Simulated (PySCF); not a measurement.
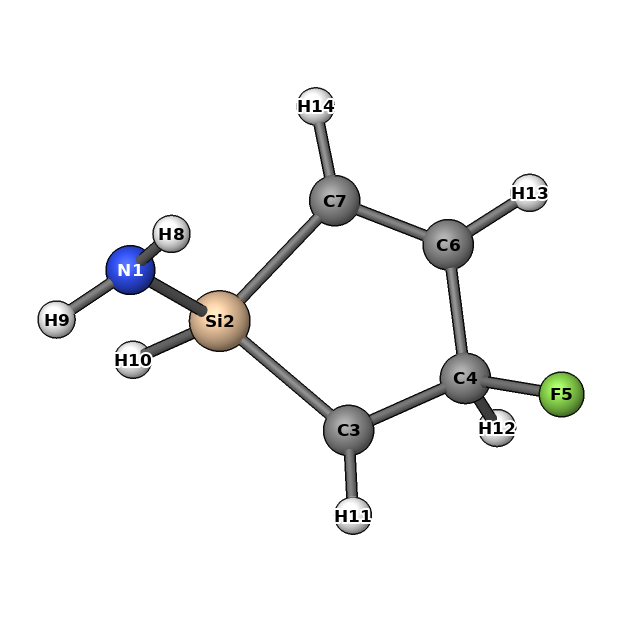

The questions are on Mulliken spin populations. State: neutral, doublet. The computed structure is the end point of a GFN2-xTB optimisation. No frequency run is at hand to confirm it as a minimum. Properties computed with UKS B3LYP, pcH-1 on C F H N Si, non-relativistic (PySCF 2.14.0).

List the Mulliken spin populations.

```csv
atom,value (e)
N1,0.02
Si2,0.00
C3,0.99
C4,−0.06
F5,0.02
C6,0.03
C7,−0.01
H8,0.00
H9,0.00
H10,0.02
H11,−0.04
H12,0.04
H13,0.00
H14,0.00
```

Mulliken values depend strongly on the basis set. The geometry is semi-empirical. Around Si such bond lengths and angles can be off by a tenth of an ångström or more and by several degrees, and values that hang on the shape move with them.

Timing: the PySCF run behind this (14 atoms in its input) took 33 s of wall time on one thread of AMD EPYC 9B45, with a peak memory of 0.93 GiB. The host was shared with other jobs.
